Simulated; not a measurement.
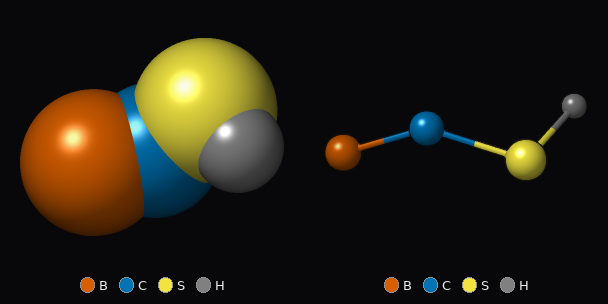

Both panels show the same species.

Question: Which formula does it have?

Answer: CHBS, 4 atoms: 1 carbon, 1 hydrogen, 1 boron and 1 sulfur.

Question: How many atoms are distinct by symmetry?

Answer: 4: 1 B, 1 C, 1 S, 1 H.

Question: Count the bonded pairs by element.

Answer: 1 C–B, 1 C–S, 1 S–H. Sticks follow a distance rule.

The parts below concern this one geometry. Atoms keep their numbers from picture to picture. The computed structure is the end point of a PBE0-D4/def2-TZVP optimisation. No frequency run is at hand to confirm it as a minimum.

## Shape

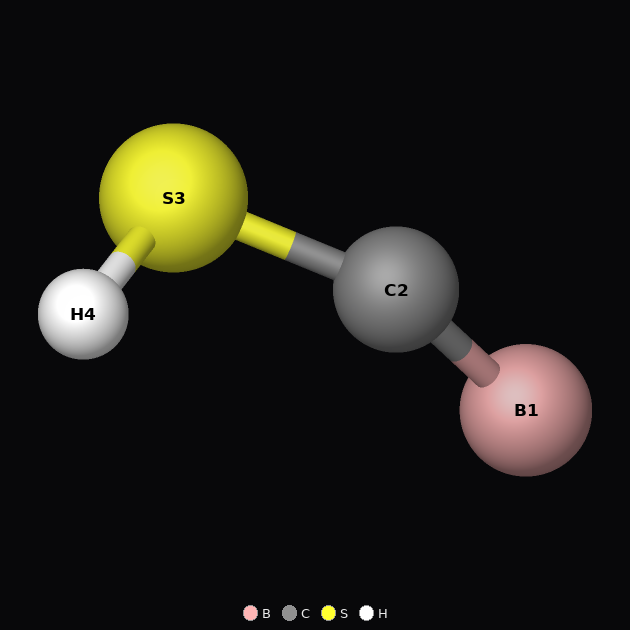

The atoms are numbered. No frequency run is at hand to confirm it as a minimum.

Give the bond lengths.

```
 bond  length (Å)
B1–C2       1.453
C2–S3       1.597
S3–H4       1.372
```

## Electronic properties

No frequency run is at hand to confirm it as a minimum. Method: RKS PBE0-D4/def2-TZVPP.

Question: Estimate the LUMO energy (Kohn–Sham orbital).

Answer: −4.21 eV.

Question: Estimate the HOMO energy (Kohn–Sham orbital).

Answer: −6.50 eV.

## Dipole moment

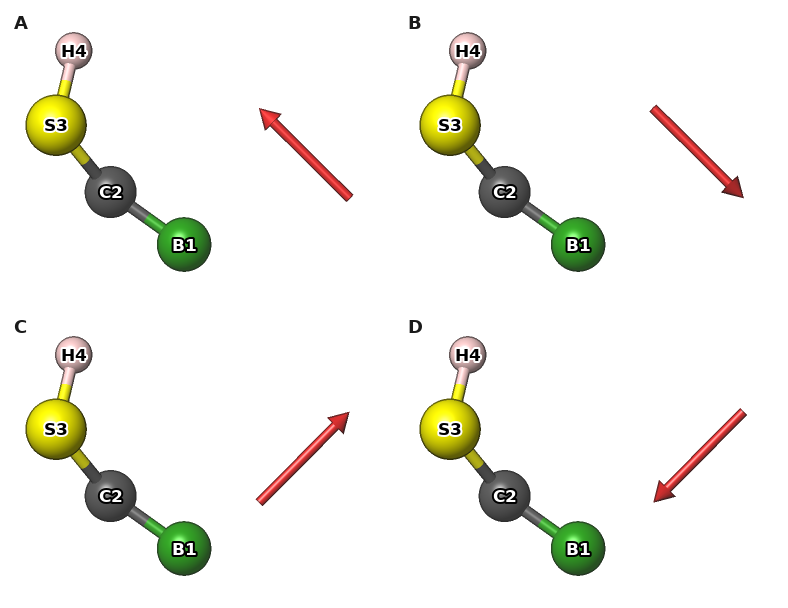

The same molecule four times, each with an arrow. No frequency run is at hand to confirm it as a minimum. Method: RKS PBE0-D4/def2-TZVP.

Question: Which arrow points along the dipole moment, from the negative to the positive end?

Answer: A. The dipole moment is 3.39 D; it points from the side of B1 to the side of H4 (the outermost atoms at the two ends).

## Charges

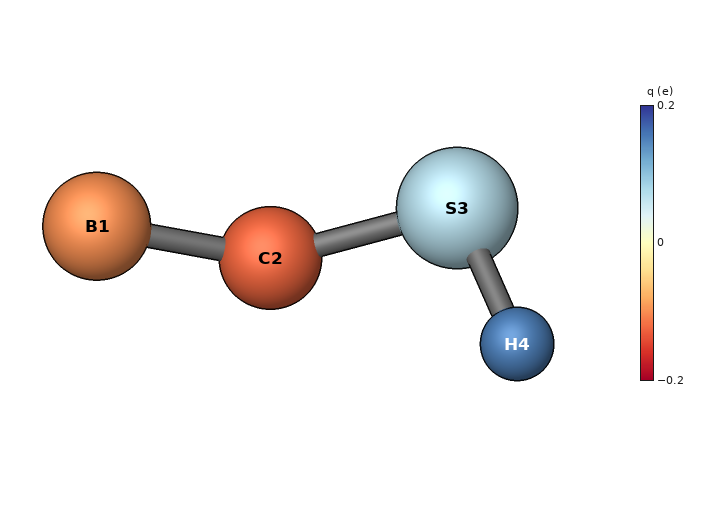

Atoms are coloured by their Mulliken charges. No frequency run is at hand to confirm it as a minimum. Method: RKS PBE0-D4/def2-TZVP.

List the Mulliken charges.

| atom | value (e) |
| --- | --- |
| B1 | −0.10 |
| C2 | −0.12 |
| S3 | 0.07 |
| H4 | 0.15 |

Mulliken values depend strongly on the basis set and can even reverse the polarity of a bond.

Wall-clock times with 4 atoms in the input: PBE0-D4/def2-TZVPP, 0.85 s; PBE0-D4/def2-TZVP, 9.5 s. They ran on 2 threads of Arm Neoverse V2. Launch command: `dft run in.yaml --threads 2 --pin off --events-out ev --progress --plain --max-ram 4352MiB`. This isn't a like-for-like benchmark. The hosts were shared, and the program was a development build.
